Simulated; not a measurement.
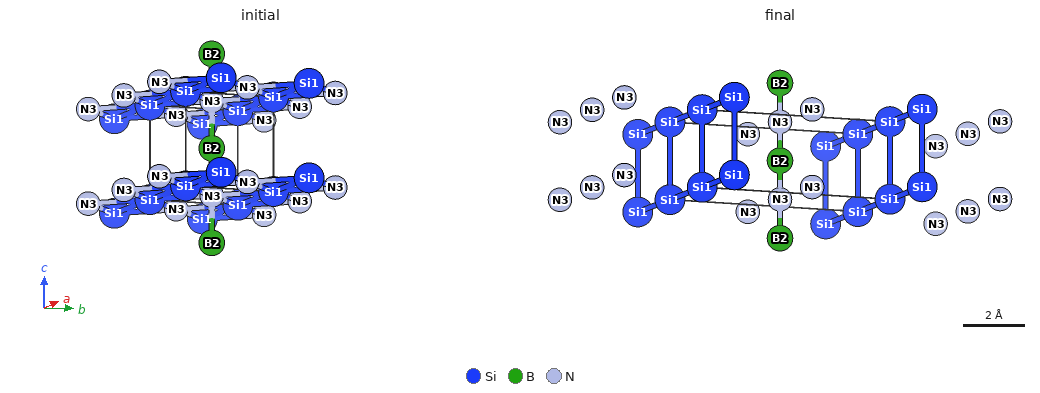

The structure of crystalline SiBN (a generated structure, set up in Pmmm) before (left) and after (right) a relaxation, at one scale.

The picture is a ball-and-stick view of the cell of the calculation, seen from a free direction.

The calculation used DFT PBE, scalar-relativistic, plane waves, PAW. Set-up: plane-wave cutoff 420 eV; k-point mesh 14 × 14 × 14; occupations gaussian; smearing width 0.1 eV; no spin polarisation; cell and atoms relaxed; force threshold 0.01 eV/Å; at most 80 steps.

Summarise the run.

Answer. The run was cut off at its time limit before the relaxation converged, so the last structure is only a point on the way. Over 32 accepted moves (36 points after the start) the energy falls by 945 meV per atom. All forces vanish by symmetry, so only the cell relaxes. Pressure: −3.59 GPa at the start and 0.00 GPa at the end. The line search rejected the trial steps at points 12, 13 of the run, counted from 0. At 2 points the geometry stayed and the basis and grid were re-selected for the new cell (energy shift of 124 meV per atom at most each time). The atoms keep their places relative to the cell (all moves are under 0.005 Å). Cell: a 3.113 → 2.816 Å (−9.5 %), b 3.134 → 6.694 Å (+113.6 %), c 3.158 → 2.593 Å (−17.9 %). Volume +58.6 %. Near-neighbour distances that change, for instance: Si1–N3 2.209 → 3.631 Å, Si1–B2 2.715 → 3.856 Å, Si1–Si1 3.158 → 2.593 Å, Si1–Si1 (another image) 3.113 → 2.816 Å. Near contacts open: Si1–N3 (2.21 → 3.63 Å). The space group stays Pmmm (No. 47). Cost: 7.7 min on 1 thread of Arm Neoverse V2, on a shared host, peak memory 0.51 GiB.
